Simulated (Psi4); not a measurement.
CF2NSi: geometry relaxation (part 1 of 2)

CF2NSi, multiplicity 2, computed with MP2/def2-SVP, UHF (Psi4 1.11).

The run did not end well.

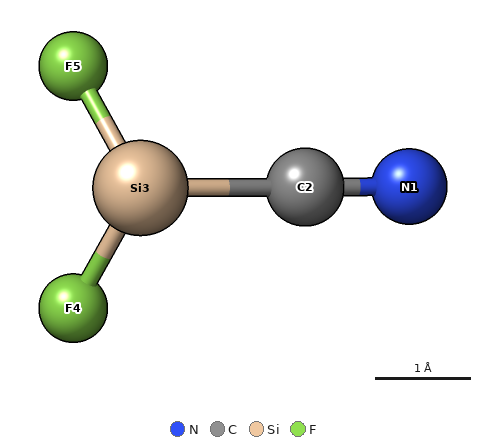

The input geometry (ball-and-stick view, seen on its broad side; atoms are numbered from 1 in the order of the input).

**The input (input.in)**
```
memory 1.6 GB

molecule {
  0 2
  N      1.925400    -1.092200     1.077400
  C      1.030100    -0.609300     0.540000
  Si    -0.394400     0.176700    -0.290300
  F     -1.487900    -0.920300    -0.527700
  F      0.087600     0.719200    -1.679000
  units angstrom
  symmetry c1
}

set reference uhf
set geom_maxiter 50
set num_frozen_docc 9
set soscf true
set soscf_start_convergence 0.001
set maxiter 100

optimize("mp2/def2-SVP")
```

Launched with:
```bash
psi4 -i input.in -o input.out -n 1
```

**Log**
```
Psi4 1.11 release

gradient() will perform analytic gradient computation.
    For method 'MP2', SCF Algorithm Type (re)set to DISK_DF.

   => Loading Basis Set <=

    Name: DEF2-SVP
    Role: ORBITAL
    Keyword: BASIS

         ---------------------------------------------------------
                                   SCF
                              UHF Reference
                        1 Threads,   1525 MiB Core
         ---------------------------------------------------------

  ==> Geometry <==

    Molecular point group: c1
    Full point group: C1

    Geometry (in Angstrom), charge = 0, multiplicity = 2:

       Center              X                  Y                   Z               Mass
    ------------   -----------------  -----------------  -----------------  -----------------
         N            1.907078479918    -0.858632276600     1.387027688443    14.003074004430
         C            1.011778479918    -0.375732276600     0.849627688443    12.000000000000
         SI          -0.412721520082     0.410267723400     0.019327688443    27.976926534650
         F           -1.506221520082    -0.686732276600    -0.218072311557    18.998403162730
         F            0.069278479918     0.952767723400    -1.369372311557    18.998403162730

  Running in c1 symmetry.

  Rotational constants: A =      0.24386  B =      0.10245  C =      0.07704 [cm^-1]
  Rotational constants: A =   7310.86094  B =   3071.42846  C =   2309.54519 [MHz]
  Nuclear repulsion =  201.417552178364502

  Charge       = 0
  Multiplicity = 2
  Electrons    = 45
  Nalpha       = 23
  Nbeta        = 22

  ==> Algorithm <==

  SCF Algorithm Type is DISK_DF.
  DIIS enabled.
  MOM disabled.
  Fractional occupation disabled.
  Guess Type is SAD.
  Energy threshold   = 1.00e-10
  Density threshold  = 1.00e-10
  Integral threshold = 1.00e-12

  ==> Primary Basis <==

  Basis Set: DEF2-SVP
    Blend: DEF2-SVP
    Number of shells: 32
    Number of basis functions: 74
    Number of Cartesian functions: 79
    Spherical Harmonics?: true
    Max angular momentum: 2

   => Loading Basis Set <=

    Name: (DEF2-SVP AUX)
    Role: JKFIT
    Keyword: DF_BASIS_SCF

  ==> Integral Setup <==

  ==> DiskDFJK: Density-Fitted J/K Matrices <==

    J tasked:                  Yes
    K tasked:                  Yes
    wK tasked:                  No
    Integrals threads:           1
    Memory [MiB]:             1144
    Algorithm:                Core
    Integral Cache:           SAVE
    Schwarz Cutoff:          1E-12
    Fitting Condition:       1E-10

   => Auxiliary Basis Set <=

  Basis Set: (DEF2-SVP AUX)
    Blend: DEF2-UNIVERSAL-JKFIT
    Number of shells: 138
    Number of basis functions: 434
    Number of Cartesian functions: 523
    Spherical Harmonics?: true
    Max angular momentum: 4

  Minimum eigenvalue in the overlap matrix is 3.9703571541E-03.
  Reciprocal condition number of the overlap matrix is 1.0223579732E-03.
    Using symmetric orthogonalization.

  ==> Pre-Iterations <==

  SCF Guess: Superposition of Atomic Densities via on-the-fly atomic UHF (no occupation information).

   -------------------------
    Irrep   Nso     Nmo
   -------------------------
     A         74      74
   -------------------------
    Total      74      74
   -------------------------

  ==> Iterations <==

                           Total Energy        Delta E     RMS |[F,P]|

   @DF-UHF iter SAD:  -578.58612416325286   -5.78586e+02   0.00000e+00
   @DF-UHF iter   1:  -579.71806181945146   -1.13194e+00   6.81171e-03 DIIS/ADIIS
   @DF-UHF iter   2:  -579.79982652015269   -8.17647e-02   5.35739e-03 DIIS/ADIIS
   @DF-UHF iter   3:  -579.86458911433249   -6.47626e-02   8.96410e-04 DIIS/ADIIS
   @DF-UHF iter   4:  -579.86899437672582   -4.40526e-03   4.39675e-04 SOSCF, nmicro=5
   @DF-UHF iter   5:  -579.87046962499244   -1.47525e-03   3.33359e-05 SOSCF, nmicro=5
   @DF-UHF iter   6:  -579.87047588758207   -6.26259e-06   7.59108e-06 SOSCF, nmicro=5
   @DF-UHF iter   7:  -579.87047688088126   -9.93299e-07   7.68032e-06 SOSCF, nmicro=5
   @DF-UHF iter   8:  -579.87047726831975   -3.87438e-07   3.73058e-06 SOSCF, nmicro=5
   @DF-UHF iter   9:  -579.87047741575077   -1.47431e-07   3.25211e-06 SOSCF, nmicro=5
[... 27 lines of further cycles ...]
   @DF-UHF iter  37:  -579.87047759269910   -2.27374e-13   1.11099e-09 SOSCF, nmicro=5
   @DF-UHF iter  38:  -579.87047759269944   -3.41061e-13   7.20709e-10 SOSCF, nmicro=5
   @DF-UHF iter  39:  -579.87047759269899    4.54747e-13   6.30976e-10 SOSCF, nmicro=5
   @DF-UHF iter  40:  -579.87047759269910   -1.13687e-13   4.09797e-10 SOSCF, nmicro=5
   @DF-UHF iter  41:  -579.87047759269910    0.00000e+00   3.58384e-10 SOSCF, nmicro=5
   @DF-UHF iter  42:  -579.87047759269876    3.41061e-13   2.33021e-10 SOSCF, nmicro=5
   @DF-UHF iter  43:  -579.87047759269899   -2.27374e-13   2.03576e-10 SOSCF, nmicro=5
   @DF-UHF iter  44:  -579.87047759269899    0.00000e+00   1.32510e-10 SOSCF, nmicro=5
   @DF-UHF iter  45:  -579.87047759269922   -2.27374e-13   1.15652e-10 SOSCF, nmicro=5
   @DF-UHF iter  46:  -579.87047759269876    4.54747e-13   7.53580e-11 SOSCF, nmicro=conv
  Energy and wave function converged.

  ==> Post-Iterations <==

   @Spin Contamination Metric:   5.526706726E-03
   @S^2 Expected:                7.500000000E-01
   @S^2 Observed:                7.555267067E-01
   @S   Expected:                5.000000000E-01
   @S   Observed:                5.000000000E-01

    Orbital Energies [Eh]
    ---------------------

    Alpha Occupied:

       1A    -68.910242     2A    -26.331099     3A    -26.331038
       4A    -15.621471     5A    -11.287503     6A     -6.272569
       7A     -4.386958     8A     -4.381267     9A     -4.379706
      10A     -1.633292    11A     -1.612378    12A     -1.243857
      13A     -0.867067    14A     -0.773420    15A     -0.766871
      16A     -0.742847    17A     -0.710248    18A     -0.694863
      19A     -0.687070    20A     -0.593909    21A     -0.524172
      22A     -0.513806    23A     -0.418469

    Alpha Virtual:

      24A      0.088829    25A      0.097950    26A      0.205127
      27A      0.238627    28A      0.252885    29A      0.294894
      30A      0.389917    31A      0.551969    32A      0.561766
      33A      0.630882    34A      0.683613    35A      0.688162
      36A      0.704578    37A      0.758008    38A      0.764173
      39A      0.850225    40A      0.861458    41A      1.000958
      42A      1.035410    43A      1.095190    44A      1.101791
      45A      1.231786    46A      1.425854    47A      1.474044
      48A      1.477524    49A      1.496323    50A      1.584384
      51A      1.593926    52A      1.635142    53A      1.833959
      54A      1.870899    55A      1.879660    56A      1.966023
      57A      2.001057    58A      2.065037    59A      2.566483
      60A      2.567145    61A      2.979297    62A      3.195488
      63A      3.198702    64A      3.381638    65A      3.392253
      66A      3.397361    67A      3.405028    68A      3.413340
      69A      3.507902    70A      3.544093    71A      3.646427
      72A      3.689501    73A      3.891055    74A      3.991528

    Beta Occupied:

       1A    -68.903164     2A    -26.327416     3A    -26.327357
       4A    -15.618373     5A    -11.285823     6A     -6.260804
       7A     -4.376662     8A     -4.375119     9A     -4.366203
      10A     -1.623117    11A     -1.602244    12A     -1.236590
      13A     -0.844443    14A     -0.762600    15A     -0.753552
      16A     -0.719472    17A     -0.694791    18A     -0.686114
      19A     -0.683967    20A     -0.584318    21A     -0.511254
      22A     -0.509023

    Beta Virtual:

      23A      0.011469    24A      0.106319    25A      0.127204
      26A      0.223216    27A      0.268779    28A      0.286274
      29A      0.308723    30A      0.444508    31A      0.570712
      32A      0.587535    33A      0.642677    34A      0.699431
      35A      0.699919    36A      0.747041    37A      0.774637
      38A      0.794914    39A      0.853092    40A      0.874642
      41A      1.014436    42A      1.045747    43A      1.105361
      44A      1.106130    45A      1.234183    46A      1.433394
      47A      1.477141    48A      1.488110    49A      1.500035
      50A      1.595185    51A      1.596624    52A      1.638671
      53A      1.839862    54A      1.869632    55A      1.878851
      56A      1.972578    57A      2.005247    58A      2.069538
      59A      2.573828    60A      2.574481    61A      2.984207
      62A      3.198013    63A      3.204166    64A      3.384703
      65A      3.395239    66A      3.402289    67A      3.410165
      68A      3.416977    69A      3.513509    70A      3.551413
      71A      3.651280    72A      3.693120    73A      3.896841
      74A      3.997416

    Final Occupation by Irrep:
              A
    DOCC [    22 ]
    SOCC [     1 ]
    NA   [    23 ]
    NB   [    22 ]

  @DF-UHF Final Energy:  -579.87047759269876

   => Energetics <=

    Nuclear Repulsion Energy =            201.4175521783645024
    One-Electron Energy =               -1203.8395327799371444
    Two-Electron Energy =                 422.5515030088737944
    Total Energy =                       -579.8704775926987622

  UHF NO Occupations:
  HONO-2 :   21  A 1.9996325
  HONO-1 :   22  A 1.9978659
  HONO-0 :   23  A 1.0000000
  LUNO+0 :   24  A 0.0021341
  LUNO+1 :   25  A 0.0003675
  LUNO+2 :   26  A 0.0000976
  LUNO+3 :   27  A 0.0000746

Computation Completed

Properties will be evaluated at   0.000000,   0.000000,   0.000000 [a0]

Properties computed using the SCF density matrix

 Multipole Moments:

 ------------------------------------------------------------------------------------
     Multipole            Electronic (a.u.)      Nuclear  (a.u.)        Total (a.u.)
 ------------------------------------------------------------------------------------

 L = 1.  Multiply by 2.5417464519 to convert [e a0] to [Debye]
 Dipole X            :         -2.0504667            1.3410094           -0.7094574
 Dipole Y            :          0.9476541           -0.2395274            0.7081267
 Dipole Z            :         -1.4569783            1.4939154            0.0369371
 Magnitude           :                                                    1.0030641

 ------------------------------------------------------------------------------------

	total time  =         11 seconds =       0.18 minutes
  Constructing Basis Sets for DFOCC...

   => Loading Basis Set <=

    Name: (DEF2-SVP AUX)
    Role: JKFIT
    Keyword: DF_BASIS_SCF

   => Loading Basis Set <=

    Name: (DEF2-SVP AUX)
    Role: RIFIT
    Keyword: DF_BASIS_CC

  Module DFOCC Options:
  ----------------------------------------------------------------------------
  ACTIVE                        => (empty)
  BASIS_RELATIVISTIC            => (empty)
  BENCH                         => (empty)
  CC_DIIS_MAX_VECS              => (empty)
  CC_DIIS_MIN_VECS              => (empty)
  CC_LAMBDA                     => (empty)
  CC_MAXITER                    => (empty)
  CC_TYPE                       => (empty)
  CHOLESKY                      => (empty)
  CHOLESKY_TOLERANCE            => (empty)
  CI_TYPE                       => (empty)
  COMPUT_S2                     => (empty)
  CUBEPROP_BASIS_FUNCTIONS      => (empty)
  CUBEPROP_FILEPATH             => (empty)
  CUBEPROP_ISOCONTOUR_THRESHOLD => (empty)
  CUBEPROP_ORBITALS             => (empty)
  CUBEPROP_TASKS                => (empty)
  CUBIC_BASIS_TOLERANCE         => (empty)
  CUBIC_BLOCK_MAX_POINTS        => (empty)
  CUBIC_GRID_OVERAGE            => (empty)
  CUBIC_GRID_SPACING            => (empty)
  CUTOFF                        => (empty)
  DDX                           => (empty)
  DEBUG                         => (empty)
  DERTYPE                       => FIRST           !
  DF_BASIS_CC                   => (empty)
  DIE_IF_NOT_CONVERGED          => (empty)
  DKH_ORDER                     => (empty)
  DOCC                          => (empty)
  DO_DIIS                       => (empty)
  DO_LEVEL_SHIFT                => (empty)
  DO_SCS                        => FALSE           !
  DO_SOS                        => FALSE           !
  E3_SCALE                      => (empty)
  EKT_IP                        => (empty)
  EXTERNAL_POTENTIAL_SYMMETRY   => (empty)
  E_CONVERGENCE                 => 1e-08           !
  FREEZE_CORE                   => (empty)
  FREEZE_CORE_POLICY            => (empty)
  FROZEN_DOCC                   => (empty)
  FROZEN_UOCC                   => (empty)
  HESS_TYPE                     => (empty)
  INTEGRAL_CUTOFF               => (empty)
  INTEGRAL_PACKAGE              => (empty)
  LEVEL_SHIFT                   => (empty)
  LINEQ_SOLVER                  => (empty)
  LITERAL_CFOUR                 => (empty)
  LS_THC_BASIS_TOLERANCE        => (empty)
  LS_THC_DF                     => (empty)
  LS_THC_PRUNING_SCHEME         => (empty)
  LS_THC_RADIAL_POINTS          => (empty)
  LS_THC_SPHERICAL_POINTS       => (empty)
  LS_THC_S_EPSILON              => (empty)
  LS_THC_WEIGHTS_TOLERANCE      => (empty)
  MAT_NUM_COLUMN_PRINT          => (empty)
  MAX_MOGRAD_CONVERGENCE        => (empty)
  MAX_RADIAL_MOMENT             => (empty)
  MBIS_D_CONVERGENCE            => (empty)
  MBIS_MAXITER                  => (empty)
  MBIS_PRUNING_SCHEME           => (empty)
  MBIS_RADIAL_POINTS            => (empty)
  MBIS_SPHERICAL_POINTS         => (empty)
  MOLDEN_WITH_VIRTUAL           => (empty)
  MOLDEN_WRITE                  => (empty)
  MO_DIIS_NUM_VECS              => (empty)
  MO_MAXITER                    => (empty)
  MO_STEP_MAX                   => (empty)
  MP2_AMP_TYPE                  => (empty)
  MP2_OS_SCALE                  => (empty)
  MP2_SOS_SCALE                 => (empty)
  MP2_SOS_SCALE2                => (empty)
  MP2_SS_SCALE                  => (empty)
  MP2_TYPE                      => (empty)
  MP_TYPE                       => (empty)
  NAT_ORBS                      => FALSE           !
  NUM_FROZEN_DOCC               => 9               !
  NUM_FROZEN_UOCC               => (empty)
  NUM_GPUS                      => (empty)
  OCC_ORBS_PRINT                => (empty)
  OEPROP                        => (empty)
  OO_SCALE                      => (empty)
  OPT_METHOD                    => (empty)
  ORBITAL_OPTIMIZER_PACKAGE     => (empty)
  ORB_OPT                       => FALSE           !
  ORB_RESP_SOLVER               => (empty)
  ORTH_TYPE                     => (empty)
  PARENT_SYMMETRY               => (empty)
  PCG_BETA_TYPE                 => (empty)
  PCG_CONVERGENCE               => (empty)
  PCG_MAXITER                   => (empty)
  PCM                           => (empty)
  PE                            => (empty)
  PPL_TYPE                      => (empty)
  PRINT                         => (empty)
  PRINT_NOONS                   => (empty)
  PROPERTIES                    => (empty)
  PROPERTIES_ORIGIN             => (empty)
  PUREAM                        => (empty)
  QCHF                          => (empty)
  QC_MODULE                     => (empty)
  RAS1                          => (empty)
  RAS2                          => (empty)
  RAS3                          => (empty)
  RAS4                          => (empty)
  READ_SCF_3INDEX               => (empty)
  REGULARIZATION                => (empty)
  REG_PARAM                     => (empty)
```

Timing: the Psi4 run behind this (5 atoms in its input) lasted 31 s of wall time on one thread of Intel Xeon 6975P-C (Granite Rapids). The host was shared with other jobs.
